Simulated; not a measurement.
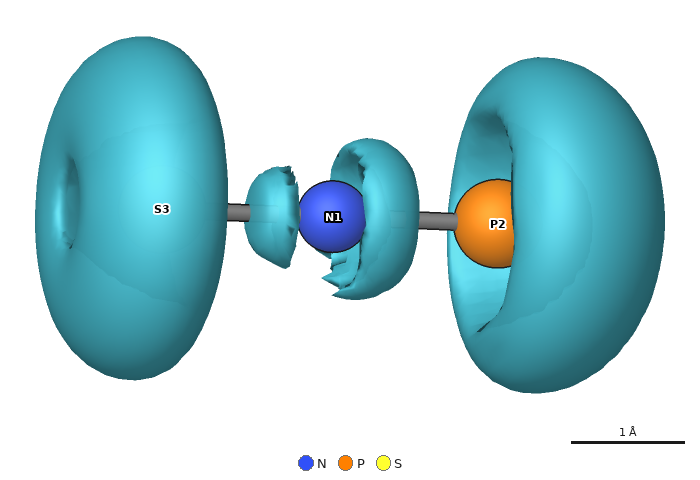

The picture shows: NPS (SMILES P#[N+][S-]). Isosurface of the electron localisation function at 0.8 (cyan), seen from one side. Core shells and regions of very low density are left out.

Geometry: B3LYP-D3(BJ)/6-311G**.

All numbers below come from isolated molecule in a Gaussian basis; Kohn-Sham density functional theory, functional PBE0.

Question: Describe the localisation domains.

Answer: The surface consists of one region between bonded N–P atoms (shared pairs), one region between bonded N–S atoms (shared pairs), one ring or bowl of non-bonding electrons around P and one ring or bowl of non-bonding electrons around S.

Values along some short contacts:
P–N (1.52 Å): the ELF peaks at about 0.85 between the atoms; a short, strongly polar bond. S–N (1.57 Å): the ELF peaks at about 0.85 between the atoms, as expected for localised, covalent bonding.

The run behind this (3 atoms in its input) took 3.3 s (wall time) on one thread of Arm Neoverse V1. Command: `dft run input.yaml --threads 1 --pin off --max-ram 2610MiB --events-out events.jsonl --progress --plain --runs-dir runs`. The host was shared with other jobs. The program was a development build.
